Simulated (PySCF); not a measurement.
# C3H9NSi2 (SMILES N#CCC([SiH3])[SiH3]): what the fields show

The calculation's input:

```
{"job": {"kind": "nmr", "xc": "PBE0", "basis": "pcSseg-1"}, "charge": 0, "multiplicity": 1}
N      3.233402     0.455229    -0.879006
C      2.147241     0.110379    -0.978647
C      0.786697    -0.348513    -1.062002
C      0.086409    -0.257949     0.304193
Si    -1.556730    -1.227366     0.263009
Si    -0.109922     1.561305     0.853247
H      0.810405    -1.383025    -1.423650
H      0.258469     0.256107    -1.805008
H      0.732871    -0.751869     1.038257
H     -2.456345    -0.613217    -0.715161
H     -2.155121    -1.222609     1.594946
H     -1.272941    -2.603946    -0.158235
H     -0.973555     2.236840    -0.120184
H     -0.730219     1.579170     2.177071
H      1.194925     2.217453     0.889258
```

Command:

```sh
OMP_NUM_THREADS=1 python probes_run.py task.json out
```

Geometry: GFN2-xTB.

Method: PBE0/pcSseg-1, SCF density, gas phase, non-relativistic in PySCF 2.14.0.

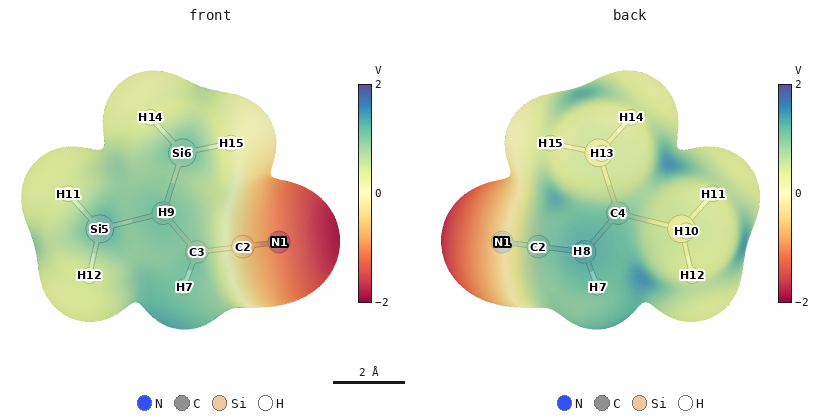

Figure 1. The electrostatic potential painted on the density surface at 0.002 e/bohr³, seen from the front and from behind; the colour scale runs from red (negative) to blue (positive).

Q: Which sites attract a positive test charge, and which a negative one?

A: A positive charge is drawn to the negative regions and a negative charge to the positive ones. The most negative region (about −1.9 V) lies over N1, the most positive (about +1.5 V) over Si5 and Si6. N1 is a likely acceptor of a hydrogen bond.

Q: How polar is the molecule by this calculation?

A: Its dipole moment is 3.51 D.

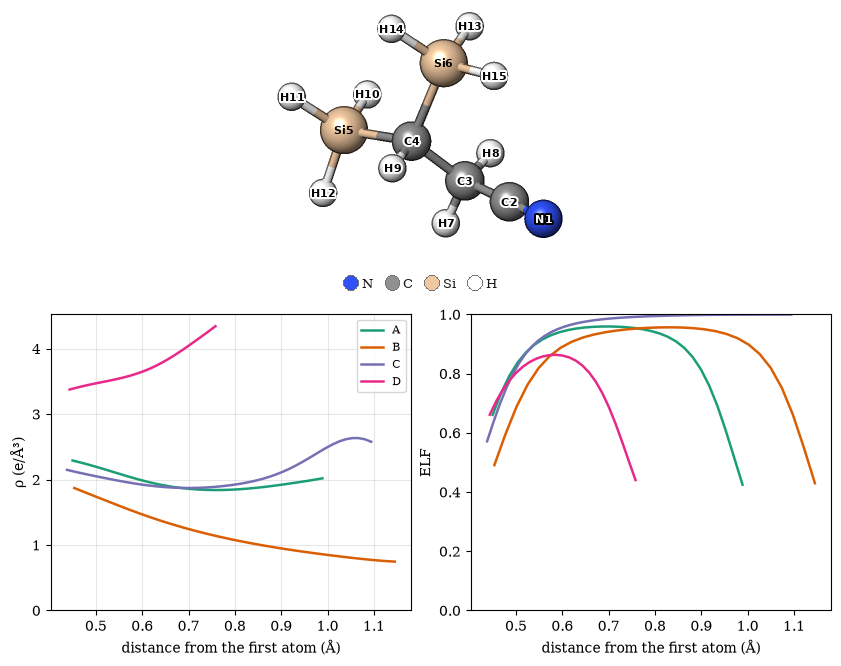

Figure 2. Total electron density and electron localisation function along straight lines between neighbouring atoms. The curves leave out the atomic cores. The structure is drawn too.

Q: Which curve belongs to which contact (C–C, C–H, C–N and C–Si)? The first atom named is at distance zero.

A: Curve A: C–C (1.44 Å): ρ at the midpoint is about 1.8 e/Å³; the ELF peaks at about 0.95 between the atoms: a covalent bond. Curve B: C–Si (1.91 Å): ρ is about 0.89 e/Å³ halfway; the ELF peaks at about 0.95 between the atoms, as expected for a shared electron pair. Curve C: C–H (1.09 Å): the density is about 2 e/Å³ at the midpoint; the ELF climbs to about 1 towards the hydrogen, as it does in any bond to H: an ordinary covalent bond to hydrogen. Curve D: C–N (1.14 Å): ρ at the midpoint is about 3.6 e/Å³; the ELF peaks at about 0.85 between the atoms; a short, multiple covalent bond.

The PBE0/pcSseg-1 NMR shielding run behind this (15 atoms in its input) needed 20 s of wall time on one thread of Intel Xeon 6975P-C, with a peak memory of 0.74 GiB. The host was shared, so the time is rough.
